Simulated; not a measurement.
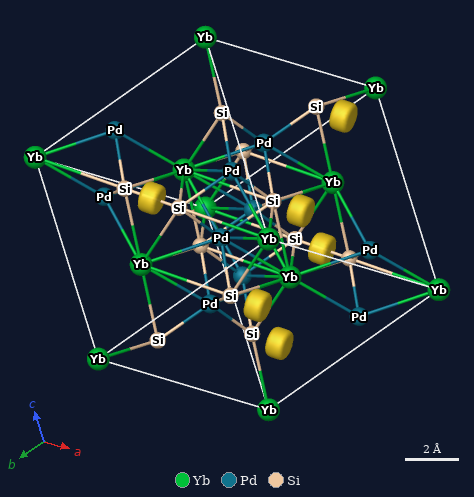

YbSi2Pd2. Isosurface of the electron localisation function at 0.75 (yellow), seen at an oblique angle. Only the valence region is drawn (cores and ρ < 0.01 e/Å³ removed). Sticks mark near contacts.

Space group I4/mmm; a generated structure, not necessarily the stable one; computed without spin polarisation; no Hubbard U on the f states and no spin–orbit coupling.

Computed with DFT PBEsol, scalar-relativistic, plane waves, PAW.

Core electrons are frozen (PAW), and the valence fields are smoothed inside the atomic spheres.

Q: What do the ELF domains correspond to?

A: At this value the surface marks out five regions between bonded Si–Si atoms, counted in one cell of 25 atoms. Regions shared between cells count once. Profiles from the grid: Si–Si (2.32 Å): the ELF peaks at about 0.85 between the atoms. Si–Pd (2.43 Å): the ELF peaks at about 0.70 in the valence shell of Si, 0.9 Å from its nucleus, and is about 0.40 at the midpoint.

The PBEsol single point behind this (25 atoms in its input) took 10 s (wall time) on 8 threads of Arm Neoverse V1, with a peak memory of 2.3 GiB. Command: `dft run input.yaml --threads 8 --pin off --max-ram 14336MiB --backend cpu --events-out ev --progress --plain --runs-dir out`. The host was shared, and the program was a development build.
